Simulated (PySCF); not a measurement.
# Frequency calculation, with input and output: BCl$_{2}$

BCl$_{2}$, multiplicity 2, computed with UKS-based PBE0, B def2-TZVP, Cl def2-TZVP; non-relativistic Hamiltonian; density fitting (PySCF 2.14.0).

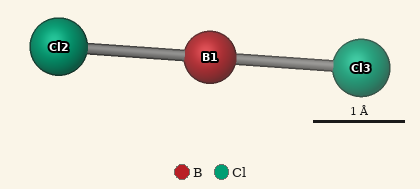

Figure 1. The structure (ball-and-stick view, seen at a tilt; atoms are numbered from 1 in the order of the input). Bond lengths as drawn: B–Cl 1.68 Å.

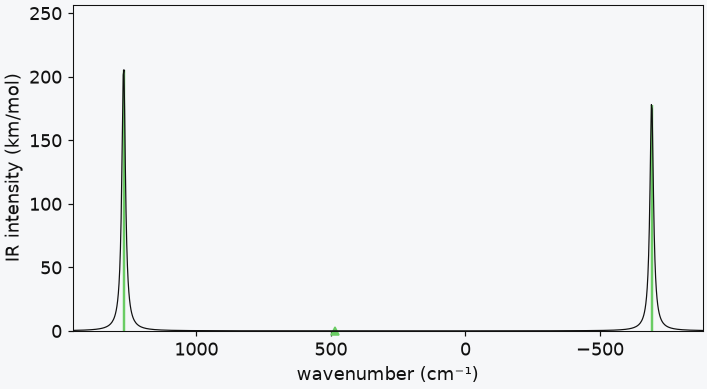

Figure 2. Harmonic infrared spectrum, unscaled: sticks (degenerate modes added up, dark ones marked on the axis) with a Lorentzian envelope of 16 cm⁻¹ full width, scaled to the tallest stick; imaginary modes are drawn at negative wavenumbers. 4 modes from 692i to 1270 cm⁻¹, 2 imaginary beyond 8i (692i, 692i cm⁻¹): not a minimum. The strongest line is at 1270 cm⁻¹ (205 km/mol). All modes, in cm⁻¹ (km/mol): 692i (89), 692i (89), 484 (0.0), 1270 (205).

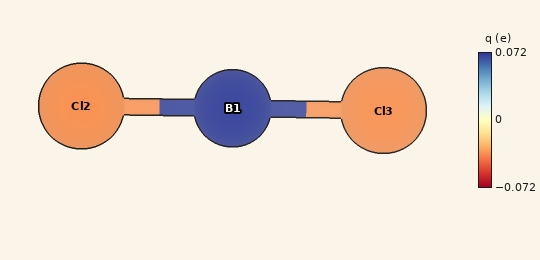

Figure 3. Mulliken charges, as the colour of each atom (ball-and-stick view, seen at a tilt; atoms are numbered from 1 in the order of the input). By element: B +0.07 and Cl −0.03 e.

The input that produced these results follows, with the program's output.

## Input
```python
from pyscf import gto, scf, dft
mol = gto.M(atom='''
B      0.000000     0.000000     0.000000
Cl    -0.000000    -0.000000     1.681107
Cl     0.000000     0.000000    -1.681107''',
    basis={'B': 'def2-TZVP', 'Cl': 'def2-TZVP'},
    charge=0, spin=1)
mf = dft.UKS(mol, xc='PBE0')
mf.grids.atom_grid = (75, 302)
aux = {'B': 'def2-universal-JKFIT', 'Cl': 'def2-universal-JKFIT'}
mf = mf.density_fit(auxbasis=aux)
mf.conv_tol = 1e-09
mf.diis_space = 10
mf.max_cycle = 60
mf.verbose = 4
mf.kernel()
```

The script is an equivalent of the set-up of the self-consistent field. The run itself was carried out by a driver, which started from the orbitals of the step before it where there was one and computed the further properties.

Command:
```bash
OMP_NUM_THREADS=4 python axn.py task.json out
```

## What the program printed
```
init E= -944.906727815992
  alpha nocc = 20  HOMO = -0.147647815111522  LUMO = -0.00525675279448684
  beta  nocc = 19  HOMO = -0.360174236969057  LUMO = -0.0372186189655679
  HOMO = -0.147647815112  LUMO = -0.0372186189656  gap/eV = 3.00493
cycle= 1 E= -944.906727815992  delta_E=    0  |g|= 9.26e-07  |ddm|= 2.19e-06
  alpha nocc = 20  HOMO = -0.147648025421567  LUMO = -0.00525695738387577
  beta  nocc = 19  HOMO = -0.360174133206125  LUMO = -0.0372188280906478
  HOMO = -0.147648025422  LUMO = -0.0372188280906  gap/eV = 3.00493
Extra cycle  E= -944.906727815991  delta_E= 9.09e-13  |g|= 1.34e-06  |ddm|= 2.43e-06
converged SCF energy = -944.906727815991  <S^2> = 0.75693791  2S+1 = 2.0069259
```

## Key numbers

```tsv
quantity	value
outcome	converged
total energy	−944.906728 hartree
⟨S²⟩	0.757
zero-point energy	0.003997 hartree
dipole moment	0.00 D
wavenumbers, lowest and highest	692i and 1270 cm⁻¹
hardware	4 threads of Arm Neoverse V2, 24 GiB of memory available, shared host
wall time	67 s (CPU time 3.8 min)
peak memory	0.94 GiB
```

## Remarks

Checks after the run noted: the SCF density has lower symmetry than the nuclear frame.
